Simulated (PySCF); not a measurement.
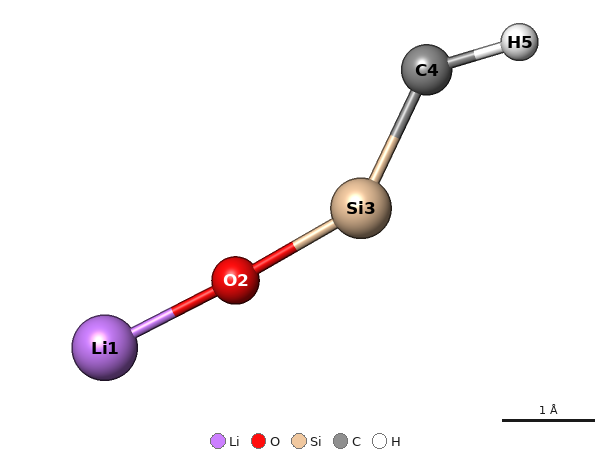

Atoms carry their numbers in the input. The computed structure is the end point of a PBE-D4/def2-SVP optimisation. No frequency run is at hand to confirm it as a minimum.

> How are the neighbours of atom 4 arranged?

C4 has 2 neighbours (Si3 at 1.68, H5 at 1.10 Å); the arrangement is bent.

> What is the geometry at Si3?

Si3 has 2 neighbours (O2 at 1.62, C4 at 1.68 Å); the arrangement is bent.

> Describe the coordination of atom 2.

O2 has 2 neighbours (Li1 at 1.64, Si3 at 1.62 Å); the arrangement is linear.

Timing: the calculation behind this (5 atoms in its input) took 2.5 min of wall time on 2 threads of AMD EPYC 7B13. The host was shared, so the time is rough.
